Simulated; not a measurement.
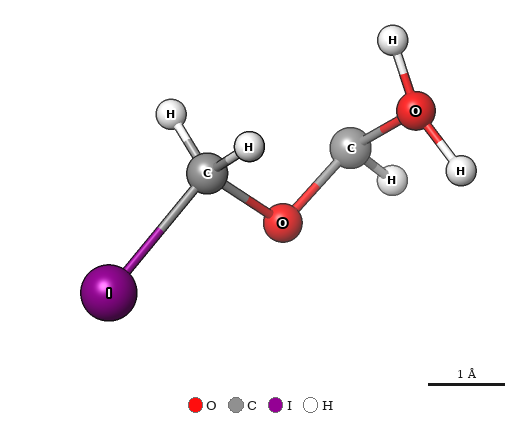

Starting structure of C2H5IO2. The picture is a ball-and-stick view, seen from a free direction.

The run was meant to prepare an end point of a later path (hydrogen shift) calculation, from a guessed geometry; whether the relaxed structure still is that end point isn't judged here.

The calculation used an electronic-structure code, RKS BLYP-D4/def2-SVP.

Input file:
```yaml
crystal:
  periodic: [false, false, false]
  atoms:
    - { symbol: O, position_ang: [-0.443, -1.3856, 1.0136] }
    - { symbol: C, position_ang: [0.0304, -1.0771, -0.2824] }
    - { symbol: O, position_ang: [-0.3778, 0.22, -0.7259] }
    - { symbol: C, position_ang: [0.3732, 1.2472, 0.0446] }
    - { symbol: I, position_ang: [-0.2671, 3.0906, -0.8098] }
    - { symbol: H, position_ang: [-1.4389, -1.4914, 0.8579] }
    - { symbol: H, position_ang: [0.40559, -1.42219, 1.52217] }
    - { symbol: H, position_ang: [-0.3215, -1.7943, -0.9945] }
    - { symbol: H, position_ang: [-0.0118, 1.1982, 1.1375] }
    - { symbol: H, position_ang: [1.3885, 1.1155, 0.0177] }
basis:
  gaussian: { orbitals: def2-SVP }
hamiltonian:
  xc: blyp
  dispersion: d4
relax:
  f_tol: 0.02
  max_steps: 50
```

Launched with:
```bash
dft run input.yaml --threads 2 --pin off --max-ram 3072MiB --backend cpu --events-out ev --progress --plain --runs-dir out
```

**Predict the outcome.**

Over 23 accepted moves (25 points after the start) the energy falls by 62.6 kcal/mol. Largest force component: 4.8 eV/Å at the start, 0.015 eV/Å at the end. The line search rejected the trial steps at points 7, 13 of the run, counted from 0. H6 moves most after the best rigid fit: 1.48 Å. By element the largest moves are H 1.48 Å, I 1.28 Å, O 0.93 Å, C 0.47 Å. Some distances before and after: O1–C2 1.414 → 2.506 Å, C2–O3 1.430 → 1.322 Å, C4–H10 1.024 → 1.105 Å, C4–I5 2.130 → 2.204 Å. Bonds break: O1–C2 (1.41 → 2.51 Å). Bond angles that change, for instance: H6–O1–H7 156.5° → 101.6°, C2–O3–C4 108.8° → 116.3°, O3–C4–I5 103.8° → 110.7°. Among other motions, groups turn about O3–C4 by about 70°. The run took 58 s on 2 threads of Arm Neoverse V1, on a shared host, peak memory 0.14 GiB.

Final geometry:

```xyz
10

O    -0.3437   -2.2480    1.3349
C     0.1027   -0.8004   -0.6610
O    -0.5700    0.3373   -0.6907
C    -0.0358    1.4115    0.0974
I     0.9468    2.9075   -1.1878
H    -0.5165   -1.5639    2.0142
H     0.4081   -1.8327    0.8186
H    -0.5058   -1.4726   -1.3259
H    -0.8772    1.9327    0.5832
H     0.7290    1.0296    0.7979
```

After the run, drawn alike:

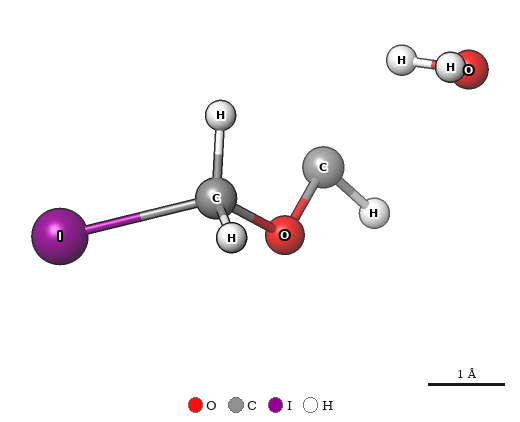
